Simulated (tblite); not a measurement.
**Run report: C5H14NSi, geometry relaxation (part 1 of 2)**

C5H14NSi, multiplicity 2, SMILES CC(C)(C)[CH]N[SiH3], computed with GFN2-xTB geometry optimisation, gas phase (tblite 0.8.0).

It belongs to a series of runs on one base structure; here: H removed from sp3 C.

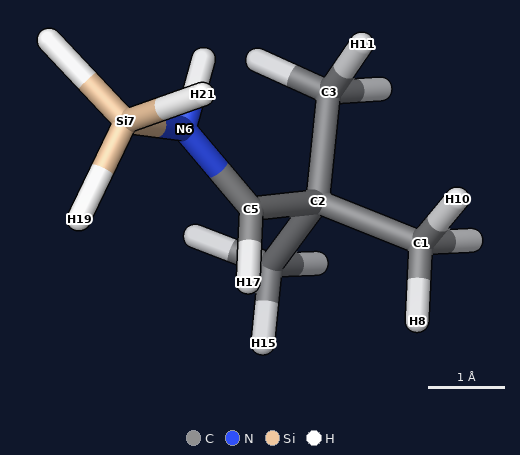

Figure 1. The starting structure (stick view, seen at a tilt; atoms are numbered from 1 in the order of the input).

## The input
```
{"job": {"kind": "relax", "xc": "GFN2-xTB", "basis": "xTB"}, "charge": 0, "multiplicity": 2}
C     -1.813500     0.638900    -0.924400
C     -0.864300    -0.258400    -0.144400
C     -1.139100    -0.092900     1.369700
C     -1.109900    -1.721000    -0.533500
C      0.560600     0.100400    -0.516500
N      1.657400     0.249100     0.441300
Si     3.188400     0.939700     0.158600
H     -1.677900     0.535400    -2.001400
H     -2.862200     0.395100    -0.698500
H     -1.671100     1.697600    -0.671800
H     -0.968300     0.939300     1.691200
H     -0.530800    -0.757400     1.979000
H     -2.199600    -0.323200     1.605100
H     -2.133800    -2.029900    -0.298300
H     -0.952600    -1.883500    -1.595300
H     -0.440000    -2.403500     0.029300
H      0.790700     0.136000    -1.587400
H      1.352100     0.448200     1.390300
H      3.738800     0.391500    -1.092500
H      4.054500     0.604800     1.325000
H      3.011700     2.410600     0.073900
```

The first line tells a small driver script what to run in tblite; the rest is the geometry in Å.

Hardware: 1 CPU thread, shared host.

Launch command:
```bash
OMP_NUM_THREADS=1 python <driver script> task.json out
```

## What the program printed
```
step      E/eV     max force
  0    -610.97240    2.949
  1    -611.12592    0.921
  2    -611.15978    0.648
  3    -611.20786    0.459
  4    -611.22198    0.375
  5    -611.23837    0.381
  6    -611.25130    0.347
  7    -611.26753    0.460
  8    -611.27715    0.301
  9    -611.28272    0.180
 10    -611.28614    0.181
 11    -611.28965    0.206
 12    -611.29305    0.186
 13    -611.29576    0.113
 14    -611.29757    0.091
 15    -611.29881    0.079
 16    -611.29968    0.060
 17    -611.30023    0.050
 18    -611.30066    0.055
 19    -611.30110    0.059
 20    -611.30157    0.056
 21    -611.30202    0.046
 22    -611.30246    0.042
 23    -611.30290    0.051
 24    -611.30331    0.058
 25    -611.30359    0.044
 26    -611.30379    0.043
 27    -611.30401    0.044
 28    -611.30441    0.082
 29    -611.30513    0.129
 30    -611.30619    0.146
 31    -611.30733    0.108
 32    -611.30823    0.060
 33    -611.30880    0.055
 34    -611.30931    0.060
 35    -611.30991    0.065
 36    -611.31056    0.065
 37    -611.31123    0.059
 38    -611.31181    0.064
 39    -611.31224    0.047
 40    -611.31254    0.043
 41    -611.31284    0.054
 42    -611.31320    0.049
 43    -611.31348    0.036
 44    -611.31365    0.027
 45    -611.31379    0.031
 46    -611.31397    0.044
 47    -611.31420    0.047
 48    -611.31438    0.026
 49    -611.31449    0.025
 50    -611.31460    0.029
 51    -611.31475    0.050
 52    -611.31495    0.050
 53    -611.31511    0.030
 54    -611.31521    0.025
 55    -611.31529    0.025
 56    -611.31539    0.034
 57    -611.31551    0.031
 58    -611.31562    0.020
 59    -611.31573    0.024
 60    -611.31586    0.034
 61    -611.31602    0.043
 62    -611.31617    0.028
 63    -611.31627    0.025
 64    -611.31637    0.035
 65    -611.31650    0.036
 66    -611.31672    0.042
 67    -611.31701    0.044
 68    -611.31735    0.040
 69    -611.31769    0.041
 70    -611.31797    0.049
 71    -611.31818    0.038
 72    -611.31830    0.021
 73    -611.31837    0.021
 74    -611.31844    0.028
 75    -611.31854    0.032
 76    -611.31868    0.031
 77    -611.31882    0.027
 78    -611.31897    0.027
 79    -611.31910    0.023
 80    -611.31921    0.025
 81    -611.31932    0.024
 82    -611.31945    0.023
 83    -611.31960    0.031
 84    -611.31979    0.032
 85    -611.31995    0.034
 86    -611.32008    0.028
 87    -611.32018    0.020
 88    -611.32027    0.021
 89    -611.32037    0.024
 90    -611.32049    0.033
 91    -611.32061    0.030
 92    -611.32071    0.018
 93    -611.32078    0.017
 94    -611.32084    0.019
 95    -611.32093    0.027
 96    -611.32106    0.030
 97    -611.32123    0.029
 98    -611.32137    0.026
 99    -611.32150    0.022
100    -611.32160    0.022
101    -611.32168    0.020
102    -611.32174    0.016
103    -611.32180    0.020
104    -611.32186    0.019
105    -611.32191    0.018
106    -611.32198    0.019
107    -611.32206    0.018
108    -611.32214    0.021
109    -611.32220    0.016
110    -611.32224    0.015
111    -611.32226    0.013
112    -611.32228    0.015
113    -611.32232    0.015
114    -611.32235    0.011
115    -611.32237    0.008
```

## Trajectory as extended XYZ (Å, eV, eV/Å), 23 of the 116 frames kept, from step=0 to step=115
```
21
Properties=species:S:1:pos:R:3:forces:R:3 step=0 energy=-610.97240
C    -1.8135    0.6389   -0.9244   -0.6370   0.4760  -0.1700
C    -0.8643   -0.2584   -0.1444    0.8650   0.0330   0.6640
C    -1.1391   -0.0929    1.3697   -0.5390   0.1090  -0.0300
C    -1.1099   -1.7210   -0.5335   -0.0040  -0.7610   0.3980
C     0.5606    0.1004   -0.5165    1.2530   0.2570   1.3420
N     1.6574    0.2491    0.4413   -2.5590  -0.4520  -1.3950
Si    3.1884    0.9397    0.1586    0.9460   0.4580  -0.2650
H    -1.6779    0.5354   -2.0014    0.0770  -0.0500   0.1020
H    -2.8622    0.3951   -0.6985    0.3260  -0.0210  -0.0370
H    -1.6711    1.6976   -0.6718    0.0770  -0.2900  -0.0180
H    -0.9683    0.9393    1.6912    0.0500  -0.1590  -0.1190
H    -0.5308   -0.7574    1.9790    0.0810  -0.0110  -0.1380
H    -2.1996   -0.3232    1.6051    0.5840   0.0790  -0.2910
H    -2.1338   -2.0299   -0.2983    0.0940   0.1670  -0.0340
H    -0.9526   -1.8835   -1.5953    0.0870   0.0560  -0.0280
H    -0.4400   -2.4035    0.0293   -0.2630   0.4750  -0.3540
H     0.7907    0.1360   -1.5874    0.1930  -0.0200   0.8750
H     1.3521    0.4482    1.3903   -0.4050  -0.3760  -0.3060
H     3.7388    0.3915   -1.0925   -0.1140   0.0940   0.1810
H     4.0545    0.6048    1.3250   -0.3710   0.0630  -0.3150
H     3.0117    2.4106    0.0739    0.2590  -0.1270  -0.0630
21
Properties=species:S:1:pos:R:3:forces:R:3 step=5 energy=-611.23837
C    -1.8106    0.6403   -0.9194   -0.0800   0.0610  -0.0330
C    -0.8467   -0.2578   -0.1213    0.0880   0.0250  -0.0140
C    -1.1365   -0.0880    1.3690   -0.0460   0.0020   0.0670
C    -1.1098   -1.7255   -0.5221    0.0150  -0.0830   0.0210
C     0.5585    0.1104   -0.4673    0.1160   0.0550  -0.1840
N     1.6110    0.2703    0.4035   -0.2460  -0.0370   0.1590
Si    3.1762    0.9521    0.1392    0.0320   0.1090  -0.0550
H    -1.6647    0.5274   -1.9916    0.0840  -0.0450   0.0400
H    -2.8449    0.3838   -0.6945    0.0270  -0.0280   0.0220
H    -1.6602    1.6889   -0.6687    0.0410  -0.0260   0.0260
H    -0.9608    0.9387    1.6842    0.0280   0.0200   0.0070
H    -0.5229   -0.7574    1.9665    0.0470  -0.0240   0.0270
H    -2.1782   -0.3246    1.5720   -0.0290  -0.0110   0.0020
H    -2.1361   -2.0110   -0.2951    0.0190   0.0370   0.0120
H    -0.9420   -1.8734   -1.5865    0.0100   0.0680   0.0040
H    -0.4375   -2.3897    0.0178   -0.0140   0.0160   0.0190
H     0.8260    0.1348   -1.5019    0.0530  -0.0210  -0.2690
H     1.2858    0.3833    1.3482   -0.1000  -0.1820   0.3190
H     3.7286    0.3971   -1.0890   -0.0480  -0.0260  -0.1020
H     4.0007    0.6056    1.2980   -0.1530  -0.0550   0.0420
H     3.0553    2.4117    0.0585    0.1540   0.1440  -0.1120
21
Properties=species:S:1:pos:R:3:forces:R:3 step=10 energy=-611.28614
C    -1.8062    0.6393   -0.9153    0.0500  -0.0310   0.0070
C    -0.8330   -0.2534   -0.1216   -0.1090  -0.0240  -0.0410
C    -1.1292   -0.0867    1.3718    0.0500  -0.0030  -0.0540
C    -1.1036   -1.7224   -0.5165    0.0230   0.0650  -0.0210
C     0.5653    0.1252   -0.4818   -0.0460  -0.0170   0.0420
N     1.5781    0.2924    0.4306    0.1140   0.0600  -0.0370
Si    3.1452    0.9719    0.1259   -0.0060   0.0190   0.0510
H    -1.6398    0.5144   -1.9821   -0.0220   0.0260  -0.0120
H    -2.8370    0.3724   -0.6880    0.0260   0.0270  -0.0270
H    -1.6476    1.6849   -0.6609   -0.0310   0.0010  -0.0120
H    -0.9528    0.9406    1.6858   -0.0090  -0.0040   0.0330
H    -0.5147   -0.7593    1.9677   -0.0300  -0.0010   0.0340
H    -2.1740   -0.3273    1.5597    0.0420   0.0140   0.0350
H    -2.1335   -1.9949   -0.2897    0.0460   0.0000  -0.0040
H    -0.9347   -1.8552   -1.5818   -0.0030  -0.0310  -0.0160
H    -0.4345   -2.3875    0.0226    0.0030  -0.0250   0.0210
H     0.8565    0.1300   -1.5170   -0.0200   0.0100   0.0270
H     1.2351    0.3008    1.3825    0.1080  -0.0510  -0.0740
H     3.7018    0.3967   -1.1066   -0.1610   0.0350   0.0760
H     3.9322    0.5917    1.2970   -0.0560  -0.0170   0.0590
H     3.1176    2.4435    0.0174    0.0290  -0.0510  -0.0890
21
Properties=species:S:1:pos:R:3:forces:R:3 step=16 energy=-611.29968
C    -1.8020    0.6400   -0.9189   -0.0030  -0.0040   0.0120
C    -0.8342   -0.2535   -0.1231    0.0560   0.0140   0.0170
C    -1.1230   -0.0863    1.3727   -0.0130  -0.0060  -0.0100
C    -1.0964   -1.7213   -0.5194   -0.0080   0.0050   0.0150
C     0.5640    0.1279   -0.4804    0.0240   0.0150   0.0080
N     1.5778    0.3065    0.4258    0.0060  -0.0300  -0.0010
Si    3.1415    0.9873    0.1386   -0.0290  -0.0370  -0.0060
H    -1.6366    0.5191   -1.9863    0.0040   0.0130  -0.0010
H    -2.8322    0.3746   -0.6950   -0.0390  -0.0040  -0.0140
H    -1.6499    1.6856   -0.6619    0.0050   0.0100  -0.0070
H    -0.9476    0.9405    1.6924    0.0170  -0.0340  -0.0120
H    -0.5152   -0.7617    1.9746   -0.0050   0.0210  -0.0300
H    -2.1666   -0.3247    1.5663   -0.0100   0.0080   0.0160
H    -2.1246   -1.9919   -0.2902   -0.0230  -0.0300  -0.0120
H    -0.9299   -1.8596   -1.5851    0.0150  -0.0080   0.0220
H    -0.4321   -2.3880    0.0260    0.0120   0.0120  -0.0180
H     0.8567    0.1341   -1.5151   -0.0300   0.0300   0.0140
H     1.2552    0.2563    1.3807    0.0130  -0.0070   0.0110
H     3.6446    0.3989   -1.1010    0.0050  -0.0440  -0.0380
H     3.8932    0.5837    1.3241   -0.0070   0.0410   0.0290
H     3.1486    2.4495   -0.0252    0.0110   0.0330   0.0050
21
Properties=species:S:1:pos:R:3:forces:R:3 step=21 energy=-611.30202
C    -1.8033    0.6406   -0.9183   -0.0080   0.0120  -0.0200
C    -0.8345   -0.2524   -0.1220   -0.0270  -0.0060  -0.0040
C    -1.1250   -0.0873    1.3715    0.0050   0.0090   0.0240
C    -1.0969   -1.7210   -0.5173    0.0150  -0.0200  -0.0180
C     0.5639    0.1313   -0.4759   -0.0210  -0.0020  -0.0060
N     1.5824    0.2975    0.4265   -0.0200  -0.0140  -0.0010
Si    3.1426    0.9851    0.1357    0.0040   0.0050  -0.0070
H    -1.6353    0.5243   -1.9858    0.0110  -0.0120  -0.0120
H    -2.8363    0.3749   -0.7016    0.0170   0.0050   0.0040
H    -1.6507    1.6871   -0.6639   -0.0110  -0.0020   0.0210
H    -0.9410    0.9362    1.6913   -0.0020   0.0350   0.0060
H    -0.5144   -0.7608    1.9694    0.0030  -0.0360   0.0090
H    -2.1685   -0.3215    1.5710    0.0020   0.0050  -0.0020
H    -2.1257   -1.9991   -0.2940    0.0270   0.0050   0.0070
H    -0.9243   -1.8626   -1.5806    0.0000   0.0150  -0.0330
H    -0.4275   -2.3856    0.0236   -0.0040   0.0000   0.0330
H     0.8481    0.1476   -1.5122    0.0030   0.0330  -0.0060
H     1.2644    0.2467    1.3830    0.0030  -0.0110   0.0100
H     3.6336    0.3857   -1.1070    0.0080  -0.0080   0.0240
H     3.8830    0.5986    1.3368   -0.0090   0.0340  -0.0250
H     3.1563    2.4516   -0.0307    0.0020  -0.0460  -0.0040
21
Properties=species:S:1:pos:R:3:forces:R:3 step=26 energy=-611.30379
C    -1.8042    0.6419   -0.9206    0.0030  -0.0100   0.0100
C    -0.8381   -0.2520   -0.1217   -0.0010   0.0020  -0.0020
C    -1.1247   -0.0864    1.3737   -0.0020  -0.0050  -0.0110
C    -1.0926   -1.7224   -0.5188   -0.0010   0.0150   0.0090
C     0.5595    0.1350   -0.4733   -0.0010   0.0070  -0.0050
N     1.5812    0.2873    0.4272    0.0020   0.0120   0.0000
Si    3.1382    0.9802    0.1308    0.0030  -0.0040   0.0090
H    -1.6302    0.5259   -1.9878   -0.0020   0.0070   0.0130
H    -2.8374    0.3758   -0.7069    0.0000  -0.0080  -0.0070
H    -1.6542    1.6874   -0.6599   -0.0030  -0.0090  -0.0040
H    -0.9358    0.9380    1.6919    0.0030  -0.0180   0.0080
H    -0.5153   -0.7673    1.9662   -0.0120   0.0110   0.0080
H    -2.1687   -0.3165    1.5753   -0.0020   0.0050  -0.0010
H    -2.1198   -2.0047   -0.2958   -0.0020   0.0050  -0.0050
H    -0.9185   -1.8606   -1.5834    0.0100  -0.0010   0.0200
H    -0.4245   -2.3827    0.0297    0.0070   0.0050  -0.0150
H     0.8412    0.1708   -1.5099   -0.0020   0.0240  -0.0050
H     1.2709    0.2323    1.3863   -0.0150  -0.0160  -0.0110
H     3.6283    0.3701   -1.1059    0.0180  -0.0120   0.0120
H     3.8719    0.6215    1.3414    0.0230  -0.0140   0.0100
H     3.1639    2.4432   -0.0391   -0.0240   0.0040  -0.0350
21
Properties=species:S:1:pos:R:3:forces:R:3 step=31 energy=-611.30733
C    -1.8076    0.6390   -0.9198   -0.0340   0.0310  -0.0100
C    -0.8412   -0.2483   -0.1191   -0.0090   0.0040  -0.0200
C    -1.1277   -0.0870    1.3776   -0.0020   0.0110  -0.0030
C    -1.0825   -1.7183   -0.5168    0.0050  -0.0360  -0.0060
C     0.5512    0.1510   -0.4755    0.0350   0.0290   0.0240
N     1.5750    0.2785    0.4249    0.0520   0.0160   0.0350
Si    3.1343    0.9638    0.1328    0.0870   0.0600  -0.0240
H    -1.6208    0.5334   -1.9859   -0.0050  -0.0020   0.0090
H    -2.8422    0.3673   -0.7221   -0.0030  -0.0250   0.0120
H    -1.6663    1.6828   -0.6503   -0.0120   0.0250  -0.0020
H    -0.9230    0.9314    1.7022    0.0010   0.0200   0.0040
H    -0.5297   -0.7771    1.9707   -0.0030  -0.0110  -0.0060
H    -2.1750   -0.3008    1.5811    0.0030  -0.0060  -0.0300
H    -2.1087   -2.0100   -0.3021    0.0000   0.0000  -0.0010
H    -0.8959   -1.8559   -1.5786   -0.0110   0.0030  -0.0160
H    -0.4105   -2.3719    0.0335    0.0070  -0.0200   0.0180
H     0.8241    0.2495   -1.5107   -0.0320  -0.0070   0.0170
H     1.2686    0.1881    1.3817   -0.0040  -0.0170   0.0150
H     3.6446    0.3235   -1.0839    0.0110  -0.0050   0.0400
H     3.8787    0.6550    1.3551   -0.0610  -0.0160  -0.0510
H     3.1458    2.4231   -0.0952   -0.0260  -0.0550  -0.0050
21
Properties=species:S:1:pos:R:3:forces:R:3 step=37 energy=-611.31123
C    -1.8151    0.6406   -0.9183    0.0040  -0.0140   0.0020
C    -0.8392   -0.2400   -0.1170   -0.0570  -0.0080  -0.0150
C    -1.1308   -0.0839    1.3801   -0.0070  -0.0080  -0.0180
C    -1.0665   -1.7164   -0.5165   -0.0040   0.0270   0.0060
C     0.5489    0.1805   -0.4662   -0.0520  -0.0040  -0.0040
N     1.5797    0.2759    0.4304   -0.0300  -0.0050  -0.0230
Si    3.1396    0.9524    0.1264    0.0040   0.0040  -0.0130
H    -1.6160    0.5434   -1.9835   -0.0190   0.0090   0.0220
H    -2.8479    0.3489   -0.7326    0.0470   0.0030   0.0130
H    -1.6904    1.6861   -0.6409   -0.0260  -0.0390  -0.0080
H    -0.9101    0.9294    1.7130   -0.0140  -0.0170  -0.0020
H    -0.5483   -0.7905    1.9696    0.0000   0.0120   0.0020
H    -2.1826   -0.2846    1.5733    0.0030   0.0090  -0.0090
H    -2.0929   -2.0162   -0.3091    0.0270   0.0230   0.0030
H    -0.8750   -1.8523   -1.5788    0.0090   0.0040   0.0320
H    -0.3953   -2.3665    0.0420   -0.0060   0.0210  -0.0310
H     0.7968    0.3345   -1.5001    0.0480  -0.0030   0.0070
H     1.2768    0.1329    1.3813    0.0470  -0.0010   0.0320
H     3.6761    0.2643   -1.0508    0.0290  -0.0040  -0.0100
H     3.8680    0.6824    1.3617   -0.0080  -0.0060   0.0170
H     3.1152    2.3960   -0.1645    0.0060  -0.0030  -0.0060
21
Properties=species:S:1:pos:R:3:forces:R:3 step=42 energy=-611.31320
C    -1.8202    0.6391   -0.9177   -0.0100  -0.0060   0.0060
C    -0.8429   -0.2358   -0.1176    0.0450   0.0140   0.0120
C    -1.1352   -0.0835    1.3787   -0.0080   0.0050   0.0100
C    -1.0598   -1.7116   -0.5163    0.0040   0.0030  -0.0060
C     0.5422    0.1957   -0.4612    0.0360   0.0050  -0.0040
N     1.5783    0.2759    0.4314    0.0140   0.0050   0.0010
Si    3.1408    0.9453    0.1200   -0.0190  -0.0310   0.0060
H    -1.6194    0.5491   -1.9819   -0.0130  -0.0060  -0.0190
H    -2.8472    0.3371   -0.7311   -0.0460  -0.0150   0.0000
H    -1.7085    1.6835   -0.6367   -0.0020   0.0130   0.0110
H    -0.9088    0.9263    1.7164   -0.0100   0.0060  -0.0040
H    -0.5569   -0.7939    1.9679   -0.0100   0.0040  -0.0050
H    -2.1886   -0.2766    1.5667   -0.0150  -0.0090   0.0160
H    -2.0840   -2.0140   -0.3099   -0.0170  -0.0060   0.0030
H    -0.8637   -1.8488   -1.5762   -0.0020   0.0090  -0.0240
H    -0.3872   -2.3593    0.0409    0.0160   0.0090   0.0100
H     0.7960    0.3692   -1.4912    0.0040  -0.0120   0.0130
H     1.2961    0.1078    1.3854    0.0020  -0.0030  -0.0240
H     3.7004    0.2379   -1.0368    0.0120   0.0090  -0.0040
H     3.8570    0.6916    1.3662    0.0030   0.0080   0.0110
H     3.1027    2.3820   -0.1974    0.0170   0.0000  -0.0080
21
Properties=species:S:1:pos:R:3:forces:R:3 step=47 energy=-611.31420
C    -1.8284    0.6368   -0.9159   -0.0090   0.0100  -0.0060
C    -0.8416   -0.2298   -0.1167   -0.0370  -0.0070  -0.0090
C    -1.1408   -0.0815    1.3796    0.0010   0.0010  -0.0040
C    -1.0519   -1.7064   -0.5177    0.0010  -0.0050   0.0020
C     0.5422    0.2087   -0.4578   -0.0230   0.0020   0.0040
N     1.5805    0.2756    0.4319    0.0000  -0.0080  -0.0020
Si    3.1443    0.9345    0.1169    0.0410   0.0220   0.0060
H    -1.6272    0.5521   -1.9815   -0.0080   0.0000   0.0120
H    -2.8549    0.3242   -0.7327    0.0250   0.0010   0.0060
H    -1.7254    1.6815   -0.6302   -0.0170  -0.0030  -0.0060
H    -0.9110    0.9264    1.7199   -0.0090   0.0050   0.0060
H    -0.5678   -0.7965    1.9675    0.0090   0.0050   0.0100
H    -2.1957   -0.2721    1.5665    0.0100   0.0000  -0.0110
H    -2.0761   -2.0132   -0.3115    0.0210  -0.0010  -0.0040
H    -0.8549   -1.8418   -1.5786   -0.0020   0.0080   0.0120
H    -0.3760   -2.3494    0.0420    0.0030   0.0000  -0.0140
H     0.7959    0.3987   -1.4839   -0.0110  -0.0090  -0.0230
H     1.3070    0.0821    1.3824   -0.0160  -0.0080   0.0160
H     3.7237    0.2169   -1.0248    0.0030  -0.0030   0.0030
H     3.8507    0.7050    1.3738    0.0030   0.0060  -0.0020
H     3.0984    2.3652   -0.2297    0.0170  -0.0160   0.0040
21
Properties=species:S:1:pos:R:3:forces:R:3 step=52 energy=-611.31495
C    -1.8349    0.6371   -0.9150    0.0080  -0.0120   0.0120
C    -0.8444   -0.2264   -0.1167    0.0290   0.0100   0.0090
C    -1.1438   -0.0795    1.3796    0.0020   0.0040   0.0040
C    -1.0483   -1.7034   -0.5188    0.0040   0.0110  -0.0030
C     0.5402    0.2150   -0.4568    0.0080   0.0100  -0.0070
N     1.5831    0.2733    0.4306   -0.0070   0.0010  -0.0010
Si    3.1518    0.9299    0.1180   -0.0460  -0.0200  -0.0010
H    -1.6376    0.5522   -1.9807    0.0060   0.0050  -0.0010
H    -2.8574    0.3173   -0.7282   -0.0180  -0.0040   0.0050
H    -1.7399    1.6822   -0.6295    0.0000   0.0020  -0.0040
H    -0.9200    0.9294    1.7212    0.0000   0.0020  -0.0020
H    -0.5689   -0.7919    1.9696    0.0030   0.0110  -0.0040
H    -2.1979   -0.2739    1.5640   -0.0060  -0.0090   0.0020
H    -2.0700   -2.0150   -0.3119   -0.0070  -0.0110   0.0080
H    -0.8541   -1.8348   -1.5800    0.0070   0.0010  -0.0120
H    -0.3682   -2.3448    0.0369    0.0090  -0.0010  -0.0030
H     0.7937    0.3949   -1.4858   -0.0090  -0.0040   0.0090
H     1.3089    0.0753    1.3814    0.0080   0.0100  -0.0330
H     3.7374    0.2128   -1.0215   -0.0050  -0.0130   0.0170
H     3.8527    0.7100    1.3789    0.0060  -0.0070   0.0040
H     3.1087    2.3572   -0.2360    0.0090   0.0130   0.0030
```

Time and hardware: the GFN2-xTB geometry optimisation behind this (21 atoms in its input) needed 0.53 s (wall time) on one thread of AMD EPYC 9R45, with a peak memory of 0.18 GiB. The machine was shared with other jobs, which can slow a run.
